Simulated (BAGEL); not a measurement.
# C2H6SSi (SMILES C[Si]SC): HF/STO-3G (density fitting with qzvpp-jkfit)

What is the vertical singlet–triplet gap of C2H6SSi at HF/STO-3G (density fitting with qzvpp-jkfit)? 

Program for the calculation: BAGEL 1.2.2.

### 1 The molecule

C2H6SSi has 10 atoms, charge 0, and is taken as a singlet. As SMILES, `C[Si]SC`. The coordinates come from a PBE0-D4/def2-TZVP relaxation. This is one conformer, not always the lowest.

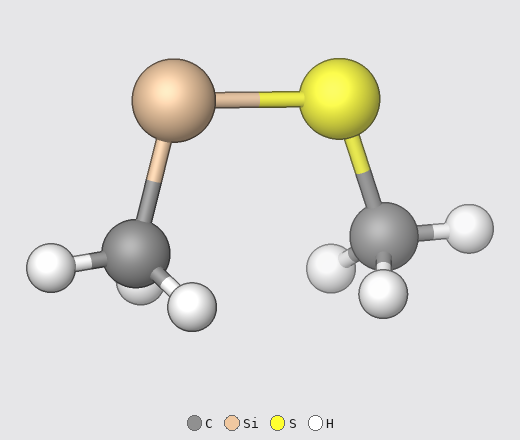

The structure, seen from a chosen angle (carbon grey, silicon light orange, sulfur yellow, hydrogen white).

### 2 A single-point energy at HF/STO-3G (density fitting with qzvpp-jkfit)

File calc.json:

```json
{ "bagel": [

{
  "title": "molecule",
  "basis": "sto-3g",
  "df_basis": "qzvpp-jkfit",
  "angstrom": "true",
  "geometry": [
    { "atom": "C", "xyz": [   -0.474500,    1.498000,    0.212000 ] },
    { "atom": "Si", "xyz": [   -1.532200,    0.664600,   -1.131800 ] },
    { "atom": "S", "xyz": [   -0.684600,   -1.277500,   -1.197000 ] },
    { "atom": "C", "xyz": [    0.678400,   -1.448200,   -0.013100 ] },
    { "atom": "H", "xyz": [   -0.563800,    0.976000,    1.171000 ] },
    { "atom": "H", "xyz": [    0.587400,    1.503400,   -0.056300 ] },
    { "atom": "H", "xyz": [   -0.795200,    2.531900,    0.356400 ] },
    { "atom": "H", "xyz": [    0.331700,   -1.277900,    1.005200 ] },
    { "atom": "H", "xyz": [    1.483700,   -0.753100,   -0.246400 ] },
    { "atom": "H", "xyz": [    1.052300,   -2.468400,   -0.097000 ] }
  ]
},
{
  "title": "hf"
},
{
  "title": "print",
  "file": "orbitals.molden",
  "orbitals": "true"
}

]}
```

Launch:

```bash
BAGEL_NUM_THREADS=1 BAGEL calc.json > calc.out
```

Standard output:

```text
* using 1 threads per process

  ===============================================================
  ===============================================================

  *** Geometry ***

  { "atom" : "C", "xyz" : [     -0.896675,      2.830810,      0.400622 ] },
  { "atom" : "Si", "xyz" : [     -2.895438,      1.255912,     -2.138792 ] },
  { "atom" : "S", "xyz" : [     -1.293707,     -2.414125,     -2.262002 ] },
  { "atom" : "C", "xyz" : [      1.281990,     -2.736701,     -0.024755 ] },
  { "atom" : "H", "xyz" : [     -1.065428,      1.844373,      2.212869 ] },
  { "atom" : "H", "xyz" : [      1.110025,      2.841014,     -0.106392 ] },
  { "atom" : "H", "xyz" : [     -1.502710,      4.784598,      0.673498 ] },
  { "atom" : "H", "xyz" : [      0.626822,     -2.414881,      1.899553 ] },
  { "atom" : "H", "xyz" : [      2.803787,     -1.423153,     -0.465629 ] },
  { "atom" : "H", "xyz" : [      1.988559,     -4.664600,     -0.183303 ] },

  Number of auxiliary basis functions:      514

  Since a DF basis is specified, we compute 2- and 3-index integrals:
    o Being stored without compression. Storage requirement is 0.005 GB

  Number of basis functions:       34
  Number of electrons      :       48

    * METHOD: MOLECULE                             0.21

  *** RHF ***

  === Nuclear Repulsion ===
   202.3354836625

      * DIIS with orbital gradients will be used.

  === RHF iteration (sto-3g) ===
      0       -757.03176541          0.00854121           0.03
      1       -757.06774214          0.00249634           0.03
      2       -757.07071478          0.00061043           0.03
      3       -757.07101980          0.00011451           0.03
      4       -757.07103682          0.00004298           0.03
      5       -757.07103929          0.00001052           0.03
      6       -757.07103942          0.00000362           0.03
      7       -757.07103943          0.00000042           0.03
      8       -757.07103943          0.00000009           0.03
      9       -757.07103943          0.00000003           0.03
     10       -757.07103943          0.00000001           0.03
    * SCF iteration converged.

    * Permanent dipole moment:
           (   -0.106907,    -0.352197,    -0.252941) a.u.

    * METHOD: HF                                   0.46

    * METHOD: PRINT                                0.00

  ===============================================================
```

Run time: 0.83 s. Hardware: 1 thread of Arm Neoverse V1, shared host; peak memory 0.082 GiB.

### 3 The triplet at the same level

File calc.json:

```json
{ "bagel" : [

{
  "title" : "molecule",
  "basis" : "sto-3g",
  "df_basis" : "qzvpp-jkfit",
  "angstrom" : "true",
  "geometry" : [
    { "atom" : "C", "xyz" : [   -0.474500,    1.498000,    0.212000 ] },
    { "atom" : "Si", "xyz" : [   -1.532200,    0.664600,   -1.131800 ] },
    { "atom" : "S", "xyz" : [   -0.684600,   -1.277500,   -1.197000 ] },
    { "atom" : "C", "xyz" : [    0.678400,   -1.448200,   -0.013100 ] },
    { "atom" : "H", "xyz" : [   -0.563800,    0.976000,    1.171000 ] },
    { "atom" : "H", "xyz" : [    0.587400,    1.503400,   -0.056300 ] },
    { "atom" : "H", "xyz" : [   -0.795200,    2.531900,    0.356400 ] },
    { "atom" : "H", "xyz" : [    0.331700,   -1.277900,    1.005200 ] },
    { "atom" : "H", "xyz" : [    1.483700,   -0.753100,   -0.246400 ] },
    { "atom" : "H", "xyz" : [    1.052300,   -2.468400,   -0.097000 ] }
  ]
},
{
  "title" : "uhf",
  "nopen" : 2
},
{
  "title" : "print",
  "file" : "orbitals.molden",
  "orbitals" : "true"
}

]}
```

Launch:

```bash
BAGEL_NUM_THREADS=1 BAGEL calc.json > calc.out
```

Standard output:

```text
* using 1 threads per process

  ===============================================================
  ===============================================================

  *** Geometry ***

  { "atom" : "C", "xyz" : [     -0.896675,      2.830810,      0.400622 ] },
  { "atom" : "Si", "xyz" : [     -2.895438,      1.255912,     -2.138792 ] },
  { "atom" : "S", "xyz" : [     -1.293707,     -2.414125,     -2.262002 ] },
  { "atom" : "C", "xyz" : [      1.281990,     -2.736701,     -0.024755 ] },
  { "atom" : "H", "xyz" : [     -1.065428,      1.844373,      2.212869 ] },
  { "atom" : "H", "xyz" : [      1.110025,      2.841014,     -0.106392 ] },
  { "atom" : "H", "xyz" : [     -1.502710,      4.784598,      0.673498 ] },
  { "atom" : "H", "xyz" : [      0.626822,     -2.414881,      1.899553 ] },
  { "atom" : "H", "xyz" : [      2.803787,     -1.423153,     -0.465629 ] },
  { "atom" : "H", "xyz" : [      1.988559,     -4.664600,     -0.183303 ] },

  Number of auxiliary basis functions:      514

  Since a DF basis is specified, we compute 2- and 3-index integrals:
    o Being stored without compression. Storage requirement is 0.005 GB

  Number of basis functions:       34
  Number of electrons      :       48

    * METHOD: MOLECULE                             0.22

  *** Open-shell HF ***

  === Nuclear Repulsion ===
   202.3354836625

      * DIIS with orbital gradients will be used.

  === UHF iteration (sto-3g) ===
      0       -756.94544957          0.01794165           0.06
      1       -756.99609138          0.00604631           0.06
      2       -757.00306737          0.00232667           0.06
      3       -757.00469337          0.00121007           0.06
      4       -757.00554060          0.00032574           0.06
      5       -757.00571244          0.00011872           0.06
      6       -757.00575086          0.00005225           0.06
      7       -757.00576191          0.00002448           0.06
      8       -757.00576471          0.00000691           0.06
      9       -757.00576499          0.00000399           0.06
     10       -757.00576510          0.00000209           0.06
     11       -757.00576512          0.00000106           0.06
     12       -757.00576512          0.00000028           0.06
     13       -757.00576513          0.00000009           0.06
     14       -757.00576513          0.00000005           0.06
     15       -757.00576513          0.00000003           0.06
     16       -757.00576513          0.00000001           0.06
     17       -757.00576513          0.00000001           0.06
    * SCF iteration converged.

    * S^2 (UHF) is 2.0025

    * Permanent dipole moment:
           (    0.371033,    -0.640581,     0.062645) a.u.

    * METHOD: UHF                                  1.25

    * METHOD: PRINT                                0.00

  ===============================================================
```

It took 1.6 s on 1 thread of Arm Neoverse V1, shared host; peak memory 0.082 GiB.

### 4 Results

Level: HF/STO-3G (density fitting with qzvpp-jkfit).

| quantity | value |
| --- | --- |
| singlet: total energy | -757.07104 Eh |
| singlet: dipole moment | 1.14 D |
| singlet: HOMO energy | -6.01 eV |
| singlet: LUMO energy | 6.12 eV |
| singlet: HOMO–LUMO gap | 12.13 eV |
| triplet: total energy | -757.00577 Eh |
| triplet: dipole moment | 1.89 D |
| triplet: ⟨S²⟩ | 2.002 |
| vertical energy of the triplet above the singlet | 1.776 eV |

At this shape the triplet lies 1.78 eV (41 kcal/mol) above the singlet. In a minimal basis such a difference can be off by several eV, whatever the method.
